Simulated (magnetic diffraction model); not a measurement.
# How large a moment the neutron lines of InGaFeS₄ show

A calculated neutron powder pattern of InGaFeS₄, trigonal, space group R3m (No. 160); a = 4.134 Å and c = 29.641 Å, at a wavelength of 1.8 Å. The crystal is hypothetical, and its magnetic structure is assumed: collinear order with propagation vector (0, 0, 3/2), moments of 3.82 μ_B on Fe along a. The right-hand plot follows the strongest magnetic line shown, 0 0 3/2 at 5.2°, as the moment is made smaller. The grey line is a parabola through the largest moment.

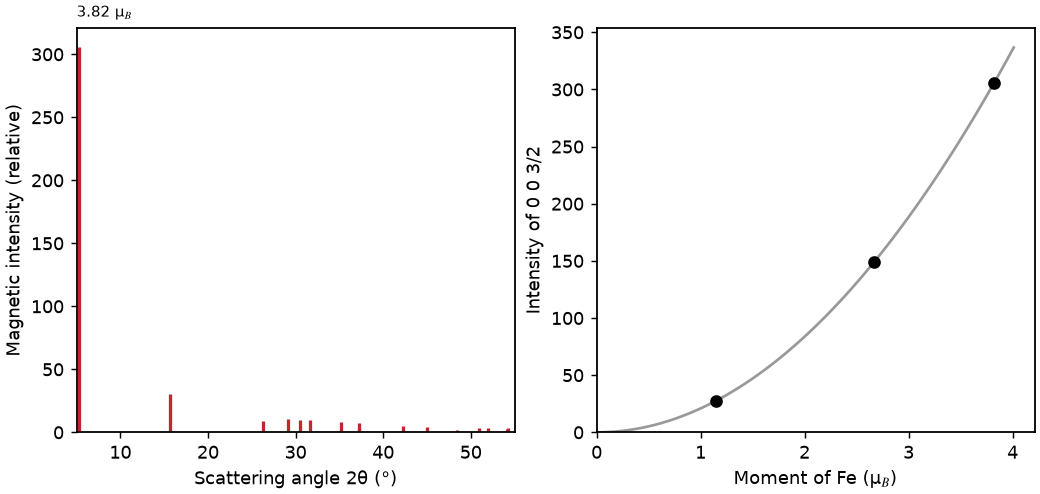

Magnetic intensity goes with the square of the moment: from 3.82 to 1.15 μ_B the moment falls to 30 % and the line to 9 %. Small moments are therefore hard to see with neutrons.
